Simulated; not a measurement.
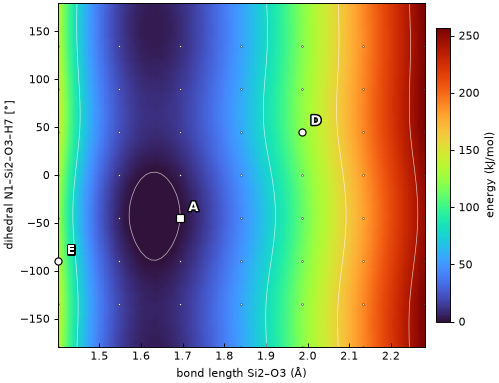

FH3NOSi, SMILES [NH][SiH](O)F, spin multiplicity 2. 
- Coordinates scanned: (1) bond length Si2–O3; (2) dihedral N1–Si2–O3–H7.
- Nothing is relaxed (all other coordinates rigid).
- The scan uses a 7 × 8 grid.
- Points are written as (first, second).
- All energies are given in kJ/mol relative to the lowest grid point.
- Theory: UKS B3LYP-D4/def2-TZVP.

Drawn: a smooth colour map with a few white contour lines, dots at the grid points, lettered points. Between grid points the surface is interpolated.

Q: Rank the lettered points by energy, lowest first.

A: A (0 kJ/mol), D (121 kJ/mol), E (136 kJ/mol).

Run time: the run behind this (7 atoms in its input) needed 11 min (wall time) on one thread of Intel Xeon Platinum 8375C (Ice Lake). The host was shared with other jobs. The program was a development build.
